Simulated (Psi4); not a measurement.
**Excited-state calculation of CH3Cl**

The run: excited-state calculation of CH3Cl, SMILES CCl. Method and program: EOM-CCSD/cc-pVDZ, RHF (Psi4 1.11).

The geometry comes from this level: PBE0-D4/def2-TZVP.

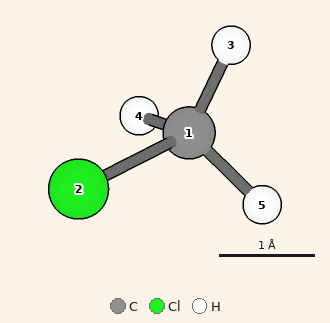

*The structure as given in the input (ball-and-stick view, seen at a tilt; atoms are numbered from 1 in the order of the input).*

Input file (ch3cl.in):
```
memory 1600 mb

molecule {
  C     -0.120900     0.010000     0.051300
  Cl     1.469400    -0.290800    -0.672500
  H     -0.284800    -0.715400     0.844700
  H     -0.880000    -0.097100    -0.720100
  H     -0.133800     1.019700     0.455100
  symmetry c1
}

set basis cc-pVDZ
set puream true
set scf_type pk
set num_frozen_docc 6
set roots_per_irrep [1]

energy('eom-ccsd')
```

Machine: 1 thread of Intel Xeon @ 2.50GHz (Skylake/Cascade Lake), 192 GiB of memory available, shared host.

Launch command:
```bash
psi4 -i ch3cl.in -o ch3cl.out -n 1
```

What the program printed:
```
Psi4 1.11 release

   => Loading Basis Set <=

    Name: CC-PVDZ
    Role: ORBITAL
    Keyword: BASIS

         ---------------------------------------------------------
                                   SCF
                              RHF Reference
                        1 Threads,   1525 MiB Core
         ---------------------------------------------------------

  ==> Geometry <==

    Molecular point group: c1
    Full point group: C1

    Geometry (in Angstrom), charge = 0, multiplicity = 1:

       Center              X                  Y                   Z               Mass
    ------------   -----------------  -----------------  -----------------  -----------------
         C           -1.093522654407     0.206832623134     0.497702843177    12.000000000000
         CL           0.496777345593    -0.093967376866    -0.226097156823    34.968852682000
         H           -1.257422654407    -0.518567376866     1.291102843177     1.007825032230
         H           -1.852622654407     0.099732623134    -0.273697156823     1.007825032230
         H           -1.106422654407     1.216532623134     0.901502843177     1.007825032230

  Running in c1 symmetry.

  Rotational constants: A =      5.25147  B =      0.44846  C =      0.44846 [cm^-1]
  Rotational constants: A = 157434.99146  B =  13444.50646  C =  13444.50449 [MHz]
  Nuclear repulsion =   51.538287153676670

  Charge       = 0
  Multiplicity = 1
  Electrons    = 26
  Nalpha       = 13
  Nbeta        = 13

  ==> Algorithm <==

  SCF Algorithm Type is PK.
  DIIS enabled.
  MOM disabled.
  Fractional occupation disabled.
  Guess Type is SAD.
  Energy threshold   = 1.00e-08
  Density threshold  = 1.00e-08
  Integral threshold = 1.00e-12

  ==> Primary Basis <==

  Basis Set: CC-PVDZ
    Blend: CC-PVDZ
    Number of shells: 23
    Number of basis functions: 47
    Number of Cartesian functions: 49
    Spherical Harmonics?: true
    Max angular momentum: 2

  ==> Integral Setup <==

  Using in-core PK algorithm.
   Calculation information:
      Number of atoms:                   5
      Number of AO shells:              23
      Number of primitives:             87
      Number of atomic orbitals:        49
      Number of basis functions:        47

      Integral cutoff                 1.00e-12
      Number of threads:                 1

  Performing in-core PK
  Using 1273512 doubles for integral storage.
  We computed 38226 shell quartets total.
  Whereas there are 38226 unique shell quartets.

  ==> DiskJK: Disk-Based J/K Matrices <==

    J tasked:                  Yes
    K tasked:                  Yes
    wK tasked:                  No
    Memory [MiB]:             1144
    Schwarz Cutoff:          1E-12

  Minimum eigenvalue in the overlap matrix is 1.6333799580E-02.
  Reciprocal condition number of the overlap matrix is 3.5174579505E-03.
    Using symmetric orthogonalization.

  ==> Pre-Iterations <==

  SCF Guess: Superposition of Atomic Densities via on-the-fly atomic UHF (no occupation information).

   -------------------------
    Irrep   Nso     Nmo
   -------------------------
     A         47      47
   -------------------------
    Total      47      47
   -------------------------

  ==> Iterations <==

                        Total Energy        Delta E     RMS |[F,P]|

   @RHF iter SAD:  -498.73835578361860   -4.98738e+02   0.00000e+00
   @RHF iter   1:  -499.09318270684810   -3.54827e-01   3.80120e-03 ADIIS/DIIS
   @RHF iter   2:  -499.11574568734221   -2.25630e-02   1.02306e-03 ADIIS/DIIS
   @RHF iter   3:  -499.11748305572524   -1.73737e-03   3.31622e-04 ADIIS/DIIS
   @RHF iter   4:  -499.11769639276338   -2.13337e-04   9.63827e-05 DIIS
   @RHF iter   5:  -499.11770881270866   -1.24199e-05   1.23397e-05 DIIS
   @RHF iter   6:  -499.11770915183916   -3.39131e-07   2.06474e-06 DIIS
   @RHF iter   7:  -499.11770916025046   -8.41129e-09   5.60138e-07 DIIS
   @RHF iter   8:  -499.11770916110817   -8.57710e-10   1.52980e-07 DIIS
   @RHF iter   9:  -499.11770916119769   -8.95284e-11   1.75636e-08 DIIS
   @RHF iter  10:  -499.11770916119895   -1.25056e-12   1.58648e-09 DIIS
  Energy and wave function converged.

  ==> Post-Iterations <==

    Orbital Energies [Eh]
    ---------------------

    Doubly Occupied:

       1A   -104.816670     2A    -11.295868     3A    -10.543735
       4A     -8.011349     5A     -8.007895     6A     -8.007895
       7A     -1.129234     8A     -0.913040     9A     -0.616627
      10A     -0.616595    11A     -0.544482    12A     -0.431870
      13A     -0.431864

    Virtual:

      14A      0.170356    15A      0.229517    16A      0.243314
      17A      0.243321    18A      0.585019    19A      0.585032
      20A      0.588154    21A      0.726031    22A      0.782585
      23A      0.782585    24A      0.846140    25A      0.846171
      26A      0.861386    27A      0.933538    28A      0.933562
      29A      0.982202    30A      1.006370    31A      1.006373
      32A      1.253724    33A      1.352525    34A      1.352554
      35A      1.503436    36A      1.645139    37A      1.854133
      38A      1.854147    39A      1.944459    40A      2.000890
      41A      2.000971    42A      2.176293    43A      2.408997
      44A      2.409007    45A      2.733282    46A      2.757519
      47A      2.757622

    Final Occupation by Irrep:
              A
    DOCC [    13 ]
    NA   [    13 ]
    NB   [    13 ]

  @RHF Final Energy:  -499.11770916119895

   => Energetics <=

    Nuclear Repulsion Energy =             51.5382871536766700
    One-Electron Energy =                -790.5777426894550217
    Two-Electron Energy =                 239.9217463745793282
    Total Energy =                       -499.1177091611989454

Computation Completed

Properties will be evaluated at   0.000000,   0.000000,   0.000000 [a0]

Properties computed using the SCF density matrix

 Multipole Moments:

 ------------------------------------------------------------------------------------
     Multipole            Electronic (a.u.)      Nuclear  (a.u.)        Total (a.u.)
 ------------------------------------------------------------------------------------

 L = 1.  Multiply by 2.5417464519 to convert [e a0] to [Debye]
 Dipole X            :          3.6514030           -4.4075765           -0.7561735
 Dipole Y            :         -0.6907960            0.8338383            0.1430422
 Dipole Z            :         -1.6617392            2.0058950            0.3441558
 Magnitude           :                                                    0.8430318

 ------------------------------------------------------------------------------------

	total time  =          2 seconds =       0.03 minutes
 MINTS: Wrapper to libmints.

   Calculation information:
      Number of threads:                 1
      Number of atoms:                   5
      Number of AO shells:              23
      Number of SO shells:              23
      Number of primitives:             87
      Number of atomic orbitals:        49
      Number of basis functions:        47

      Number of irreps:                  1
      Integral cutoff                 1.00e-12
      Number of functions per irrep: [  47 ]

 OEINTS: Overlap, kinetic, potential, dipole, and quadrupole integrals
         stored in file 35.

      Computing two-electron integrals...done
      Computed 619011 non-zero two-electron integrals.
        Stored in file 33.

	Wfn Parameters:
	--------------------
	Wavefunction         = CCSD
	Number of irreps     = 1
	Number of MOs        = 47
	Number of active MOs = 41
	AO-Basis             = NONE
	Semicanonical        = false
	Reference            = RHF
	Print Level          = 1

	IRREP	# MOs	# FZDC	# DOCC	# SOCC	# VIRT	# FZVR
	-----	-----	------	------	------	------	------
	 A	   47	    6	    7	    0	    34	    0
	Transforming integrals...
	IWL integrals will be deleted.
	(OO|OO)...
	Presorting SO-basis two-electron integrals.
	Sorting File: SO Ints (nn|nn) nbuckets = 1
	Constructing frozen core operators
	Starting first half-transformation.
	Sorting half-transformed integrals.
	First half integral transformation complete.
	Starting second half-transformation.
	Two-electron integral transformation complete.
	(OO|OV)...
	Starting second half-transformation.
	Two-electron integral transformation complete.
	(OO|VV)...
	Starting second half-transformation.
	Two-electron integral transformation complete.
	(OV|OO)...
	Starting first half-transformation.
	Sorting half-transformed integrals.
	First half integral transformation complete.
	Starting second half-transformation.
	Two-electron integral transformation complete.
	(OV|OV)...
	Starting second half-transformation.
	Two-electron integral transformation complete.
	(OV|VV)...
	Starting second half-transformation.
	Two-electron integral transformation complete.
	(VV|OO)...
	Starting first half-transformation.
	Sorting half-transformed integrals.
	First half integral transformation complete.
	Starting second half-transformation.
	Two-electron integral transformation complete.
	(VV|OV)...
	Starting second half-transformation.
	Two-electron integral transformation complete.
	(VV|VV)...
	Starting second half-transformation.
	Two-electron integral transformation complete.
	Frozen core energy     =   -508.83474123908115

	Size of irrep 0 of <ab|cd> integrals:      1.336 (MW) /     10.691 (MB)
	Total:                                     1.336 (MW) /     10.691 (MB)

	Size of irrep 0 of <ia|bc> integrals:      0.275 (MW) /      2.201 (MB)
	Total:                                     0.275 (MW) /      2.201 (MB)

	Size of irrep 0 of tijab amplitudes:       0.057 (MW) /      0.453 (MB)
	Total:                                     0.057 (MW) /      0.453 (MB)

	Nuclear Rep. energy          =     51.53828715367667
	SCF energy                   =   -499.11770916119895
	One-electron energy          =    -74.27508587938195
	Two-electron energy          =     32.45383080358811
	Reference energy             =   -499.11770916119832

	total time  =          1 seconds =       0.02 minutes
            **************************
            *                        *
            *        CCENERGY        *
            *                        *
            **************************

    Nuclear Rep. energy (wfn)     =   51.538287153676670
    SCF energy          (wfn)     = -499.117709161198945
    Reference energy    (file100) = -499.117709161198320

    Input parameters:
    -----------------
    Wave function   =     CCSD
    Reference wfn   =     RHF
    Brueckner       =     No
    Memory (Mbytes) =     1600.0
    Maxiter         =     50
    R_Convergence   =     1.0e-07
    E_Convergence   =     1.0e-06
    Restart         =     Yes
    DIIS            =     Yes
    AO Basis        =     NONE
    ABCD            =     NEW
    Cache Level     =     2
    Cache Type      =     LOW
    Print Level     =     1
    Num. of threads =     1
    # Amps to Print =     10
    Print MP2 Amps? =     No
    Analyze T2 Amps =     No
    Print Pair Ener =     No
    Local CC        =     No
    SCS-MP2         =     False
    SCSN-MP2        =     False
    SCS-CCSD        =     False

MP2 correlation energy -0.2851424221378597
                Solving CC Amplitude Equations
                ------------------------------
  Iter             Energy              RMS        T1Diag      D1Diag    New D1Diag    D2Diag
  ----     ---------------------    ---------   ----------  ----------  ----------   --------
     0        -0.285142422137860    0.000e+00    0.000000    0.000000    0.000000    0.128161
     1        -0.306590069164374    4.633e-02    0.005330    0.014994    0.014994    0.136337
     2        -0.314270127428785    1.478e-02    0.006257    0.017583    0.017583    0.142863
     3        -0.314915694199264    3.910e-03    0.006845    0.019654    0.019654    0.143979
     4        -0.314954546517980    1.111e-03    0.006937    0.020037    0.020037    0.144450
     5        -0.314963510048481    2.614e-04    0.006964    0.020166    0.020166    0.144516
     6        -0.314962723397693    6.571e-05    0.006969    0.020194    0.020194    0.144517
     7        -0.314963075085575    1.596e-05    0.006971    0.020200    0.020200    0.144517
     8        -0.314963217248838    4.406e-06    0.006971    0.020202    0.020202    0.144517
     9        -0.314963141791155    1.177e-06    0.006971    0.020203    0.020203    0.144517
    10        -0.314963143443484    3.727e-07    0.006971    0.020203    0.020203    0.144517
    11        -0.314963150995624    8.940e-08    0.006971    0.020203    0.020203    0.144517

    Iterations converged.

    Largest TIA Amplitudes:
              4   1         0.0112305242
              4  18         0.0098395578
              4  15        -0.0079242477
              4  21        -0.0065765649
              4   0        -0.0061030470
              4   7         0.0053412654
              2   5        -0.0047426431
              3   4        -0.0047413868
              3  10         0.0038402824
              2  11         0.0038388796

    Largest TIjAb Amplitudes:
      4   4   1   1        -0.0497868751
      5   5  17  17        -0.0298771748
      6   6  16  16        -0.0298769598
      5   5  16  16        -0.0286048177
      6   6  17  17        -0.0286023888
      5   5   8   8        -0.0278938741
      6   6   9   9        -0.0278922187
      3   3   2   2        -0.0264493284
      2   2   3   3        -0.0264465912
      3   3  10  10        -0.0263512061

    SCF energy       (wfn)                    = -499.117709161198945
    Reference energy (file100)                = -499.117709161198320

    Opposite-spin MP2 correlation energy      =   -0.217613519465565
    Same-spin MP2 correlation energy          =   -0.067528902672294
    Singles MP2 correlation energy            =   -0.000000000000000
    MP2 correlation energy                    =   -0.285142422137860
      * MP2 total energy                      = -499.402851583336201

    Opposite-spin CCSD correlation energy     =   -0.251012112000944
    Same-spin CCSD correlation energy         =   -0.063951038994679
    Singles CCSD correlation energy           =    0.000000000000000
    CCSD correlation energy                   =   -0.314963150995624
      * CCSD total energy                     = -499.432672312193972

			**************************
			*                        *
			*         CCHBAR         *
			*                        *
			**************************

	**********************************************************
	*  CCEOM: An Equation of Motion Coupled Cluster Program  *
	**********************************************************

	Nuclear Rep. energy (wfn)     =   51.538287153676670
	SCF energy          (wfn)     = -499.117709161198945
	Reference energy    (file100) = -499.117709161198320
	CCSD energy         (file100) =   -0.314963150995624

	Input parameters:
	-----------------
	Reference wfn   =     RHF
	Reference EOM wfn=     RHF
	Memory (Mbytes) =  1600.0
	ABCD            =     NEW
	Cache Level     =    2
	Cache Type      =     LRU
	Num. of threads =     1
	Local CC        =     No

	CCEOM parameters:
	-----------------
	States sought per irrep     = A 1,
	Max. number of iterations   =    80
	Vectors stored per root     =    12
	Print HbarSS iterations?    =     0
	Excitation range for HBarSS =     2
	Eigenvalue tolerance        = 1.0e-06
	Eigenvalue toleranceSS      = 1.0e-06
	Residual vector tolerance   = 1.0e-06
	Residual vector toleranceSS = 1.0e-06
	Complex tolerance           = 1.0e-12
	Root for properties         =     1
	Sym of state for properties =      A
	Guess vectors taken from    = SINGLES
	Restart EOM CC3             = NO
	Collapse with last vector   = YES

Fae   dot Fae   total   78.5555727052
Fmi   dot Fmi   total    3.9308718214
Fme   dot Fme   total    0.0000620266
WMBIJ dot WMBIJ total    0.0000000000
Wmbij dot Wmbij total    0.0000000000
WMbIj dot WMbIj total    0.5401325929
WmBiJ dot WmBiJ total    0.0000000000
Symmetry of ground state: A
Symmetry of excited state: A
Symmetry of right eigenvector: A
Seeking states with multiplicity of 1
Obtaining initial guess from singles-singles block of Hbar...Done.

Iter=1    L=1     Root    EOM Energy     Delta E   Res. Norm    Conv?
                     1   0.3995097734   4.00e-01    4.15e-01      N
Iter=2    L=2     Root    EOM Energy     Delta E   Res. Norm    Conv?
                     1   0.3011062658  -9.84e-02    7.83e-02      N
Iter=3    L=3     Root    EOM Energy     Delta E   Res. Norm    Conv?
                     1   0.2971696244  -3.94e-03    2.72e-02      N
Iter=4    L=4     Root    EOM Energy     Delta E   Res. Norm    Conv?
                     1   0.2967242838  -4.45e-04    8.83e-03      N
Iter=5    L=5     Root    EOM Energy     Delta E   Res. Norm    Conv?
                     1   0.2966550165  -6.93e-05    4.27e-03      N
Iter=6    L=6     Root    EOM Energy     Delta E   Res. Norm    Conv?
                     1   0.2966491996  -5.82e-06    3.07e-03      N
Iter=7    L=7     Root    EOM Energy     Delta E   Res. Norm    Conv?
                     1   0.2966449100  -4.29e-06    2.08e-03      N
Iter=8    L=8     Root    EOM Energy     Delta E   Res. Norm    Conv?
                     1   0.2966427630  -2.15e-06    8.07e-04      N
Iter=9    L=9     Root    EOM Energy     Delta E   Res. Norm    Conv?
                     1   0.2966401740  -2.59e-06    3.78e-04      N
Iter=10   L=10    Root    EOM Energy     Delta E   Res. Norm    Conv?
                     1   0.2966395858  -5.88e-07    1.84e-04      N
Iter=11   L=11    Root    EOM Energy     Delta E   Res. Norm    Conv?
                     1   0.2966402497   6.64e-07    8.72e-05      N
Iter=12   L=12    Root    EOM Energy     Delta E   Res. Norm    Conv?
                     1   0.2966404771   2.27e-07    3.59e-05      N
Iter=13   L=2     Root    EOM Energy     Delta E   Res. Norm    Conv?
                     1   0.2966404771  -1.67e-16    3.59e-05      N
Iter=14   L=3     Root    EOM Energy     Delta E   Res. Norm    Conv?
                     1   0.2966404527  -2.44e-08    1.47e-05      N
Iter=15   L=4     Root    EOM Energy     Delta E   Res. Norm    Conv?
                     1   0.2966404388  -1.39e-08    5.05e-06      N
Iter=16   L=5     Root    EOM Energy     Delta E   Res. Norm    Conv?
                     1   0.2966404345  -4.27e-09    2.18e-06      N
Iter=17   L=6     Root    EOM Energy     Delta E   Res. Norm    Conv?
                     1   0.2966404376   3.01e-09    1.07e-06      N
Iter=18   L=7     Root    EOM Energy     Delta E   Res. Norm    Conv?
                     1   0.2966404367  -8.97e-10    5.07e-07      Y
Collapsing to only 1 vector(s).

Procedure converged for 1 root(s).
Energy written to CC_INFO:Etot -499.1360318755
States per irrep written to CC_INFO.
EOM CCSD R0 for root 0 =   0.00000035759

Final Energetic Summary for Converged Roots of Irrep A
                     Excitation Energy              Total Energy
                (eV)     (cm^-1)     (au)             (au)
EOM State 1      8.072    65105.1   0.2966404367  -499.136031875539

Largest components of excited wave function #1:
 RIA (libdpd indices) : (cscf notation)
         6 >   0      :       13a >    14a :   -0.4903398877
         6 >   1      :       13a >    15a :    0.4655438892
         6 >   6      :       13a >    20a :    0.0763470517
         6 >   7      :       13a >    21a :    0.0559852424
         6 >  12      :       13a >    26a :    0.0324323906
 RIjAb (libdpd indices)     : (cscf notation)
        4   6 >   1   1     :    11a    13a >    15a    15a :   -0.0362153222
        6   4 >   1   1     :    13a    11a >    15a    15a :   -0.0362153222
        4   6 >   1   0     :    11a    13a >    15a    14a :    0.0327222978
        6   4 >   0   1     :    13a    11a >    14a    15a :    0.0327222978
        4   6 >   0   0     :    11a    13a >    14a    14a :   -0.0281835906

	Putting into environment energy for root of R irrep 1 and root 1.
	Putting into environment CURRENT ENERGY:             -499.1360318755

	Total # of sigma evaluations: 17

    Psi4 run time: 0:00:08.58
```

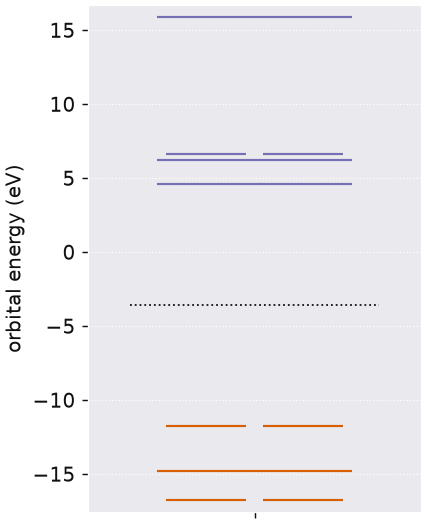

*Orbital energies near the frontier (SCF reference); the dotted line parts filled from empty levels, and levels within 0.02 eV of each other stand side by side.*

Highest filled −11.75 eV, lowest empty 4.64 eV, 16.39 eV apart.

Key numbers:

- outcome: converged
- total energy: −499.432672 hartree
- SCF energy: −499.117709 hartree
- MP2 energy: −499.402852 hartree
- CCSD energy: −499.432672 hartree
- basis functions: 47
- T1 diagnostic: 0.007
- HOMO of the SCF reference: −11.75 eV
- LUMO of the SCF reference: 4.64 eV
- wall time: 10 s
- peak memory: 0.29 GiB
